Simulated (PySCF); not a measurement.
Run report: C4HNO, frequency calculation

System: C4HNO.
Method: PBE0-D3(BJ)/def2-SVPD harmonic vibrations by differences of gradients, gas phase (PySCF 2.14.0).

The geometry comes from this level: PBE0-D3(BJ)/def2-SVPD.

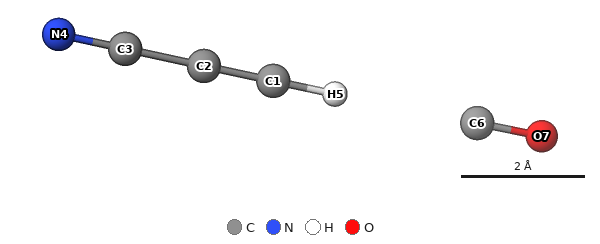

*The structure as given in the input (ball-and-stick view, seen at a tilt; atoms are numbered from 1 in the order of the input).*

Bond lengths as drawn: C–C 1.21 to 1.38 Å, C–H 1.08 Å, C–N 1.16 Å and C–O 1.13 Å.

The input:
```
{"job": {"kind": "irdft", "xc": "PBE0", "basis": "def2-SVPD", "disp": "d3bj", "grid": 2}, "charge": 0, "multiplicity": 1, "parts": [{"atoms": "0-4", "charge": 0, "multiplicity": 1}, {"atoms": "5-6", "charge": 0, "multiplicity": 1}]}
C     -0.655250     0.043091    -0.640606
C      0.323810    -0.021938     0.070247
C      1.435488    -0.093047     0.877145
N      2.373703    -0.152518     1.558393
H     -1.524893     0.102478    -1.272430
C     -3.530300     0.266594    -2.734503
O     -4.439114     0.341985    -3.396221
```

The first line tells a small driver script what to run in PySCF; the rest is the geometry in Å.

Command:
```bash
OMP_NUM_THREADS=1 python <driver script> task.json out
```

The program's output:
```
coarse grid: 7112 points
cycle   1  E = -282.2183471547  dE =  7.234e-01  |g| = 6.331e-01  |ddm| = 1.607e+01
cycle   2  E = -281.8368643719  dE =  3.815e-01  |g| = 1.519e+00  |ddm| = 3.140e+00
cycle   3  E = -282.3034623276  dE = -4.666e-01  |g| = 8.110e-02  |ddm| = 1.296e+00
cycle   4  E = -282.3042316209  dE = -7.693e-04  |g| = 5.943e-02  |ddm| = 3.329e-01
cycle   5  E = -282.3050630969  dE = -8.315e-04  |g| = 2.942e-02  |ddm| = 1.160e-01
cycle   6  E = -282.3052736468  dE = -2.105e-04  |g| = 3.346e-03  |ddm| = 4.967e-02
cycle   7  E = -282.3052758636  dE = -2.217e-06  |g| = 1.245e-03  |ddm| = 9.624e-03
final grid: 72408 points
cycle   8  E = -282.3529354413  dE =  4.985e-06  |g| = 1.196e-02  |ddm| = 1.393e-01
cycle   9  E = -282.3528316322  dE =  1.038e-04  |g| = 2.627e-02  |ddm| = 3.890e-02
cycle  10  E = -282.3529623617  dE = -1.307e-04  |g| = 1.064e-03  |ddm| = 2.024e-02
cycle  11  E = -282.3529625836  dE = -2.219e-07  |g| = 6.382e-04  |ddm| = 3.367e-03
cycle  12  E = -282.3529626723  dE = -8.871e-08  |g| = 9.003e-05  |ddm| = 1.054e-03
cycle  13  E = -282.3529626735  dE = -1.167e-09  |g| = 4.587e-05  |ddm| = 3.526e-04
cycle  14  E = -282.3529626739  dE = -3.776e-10  |g| = 2.209e-05  |ddm| = 9.222e-05
```

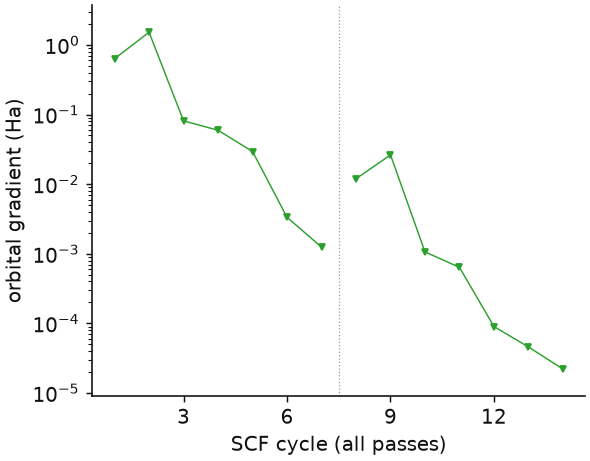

*Convergence of the self-consistent field: orbital gradient against the SCF cycle. The dotted line marks the change from a coarse to the final integration grid.*

The first 7 cycles use a coarse grid, the final grid takes over at cycle 8, and the field converges after 14 cycles in all.

```
converged SCF energy = -282.3529626739

mode    cm-1     km/mol
  1      43.0      2.94
  2      48.4      2.98
  3      74.4      0.60
  4     121.3      0.26
  5     123.3      0.22
  6     275.1      1.01
  7     275.8      1.02
  8     571.9      6.33
  9     572.5      6.34
 10     891.2     25.10
 11     891.4     25.11
 12     919.2      0.59
 13    2195.5     13.00
 14    2281.9     98.90
 15    2424.7     40.82
 16    3426.7    265.83
```

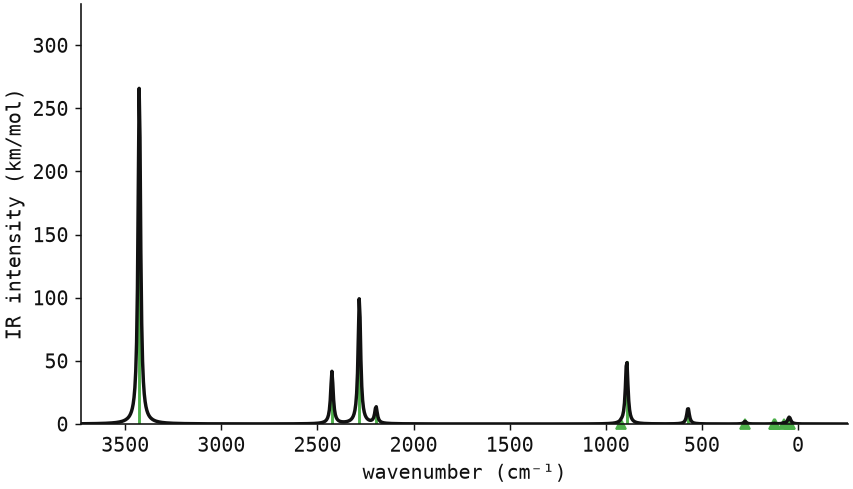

*Harmonic infrared spectrum, unscaled: sticks (degenerate modes added up, dark ones marked on the axis) with a Lorentzian envelope of 16 cm⁻¹ full width, scaled to the tallest stick.*

16 modes from 43 to 3427 cm⁻¹, none imaginary. The strongest line is at 3427 cm⁻¹ (266 km/mol).

Summary:

```tsv
quantity	value
outcome	converged
total energy	−282.352963 hartree
hardware	1 CPU thread, shared host
wall time	4 min
peak memory	0.58 GiB
```

Hardware used: one thread of Intel Xeon 6975P-C. The machine was shared with other jobs.
